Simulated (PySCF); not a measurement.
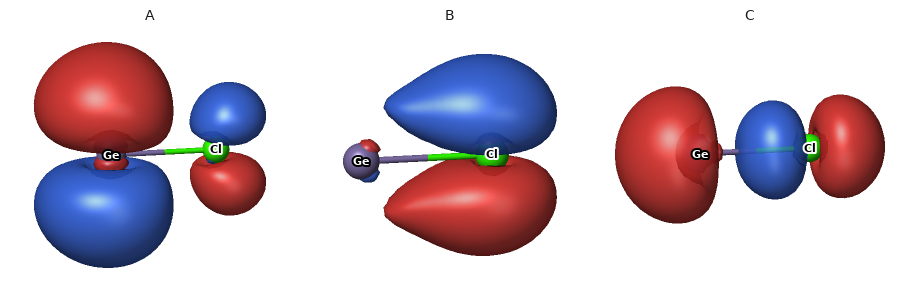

The picture shows: GeCl (charge +1). Three frontier orbitals, each drawn at the value that holds 80 % of its norm (red and blue are the two phases), in no order; of a degenerate pair one member is drawn.

These are results of PySCF 2.14.0, PBE0/cc-pVTZ(-PP), non-relativistic Hamiltonian with scalar-relativistic core potentials where named, at a bond length of 2.067 Å, not measurements.

### Name the orbitals and rank them from lowest to highest energy.

Orbital B: π, occupied, −16.36 eV; mainly on Cl (90 %).
Orbital C: σ, occupied, −16.15 eV; shared between the atoms (Ge 50 %, Cl 50 %).
Orbital A: π, empty, −9.48 eV; mainly on Ge (90 %).
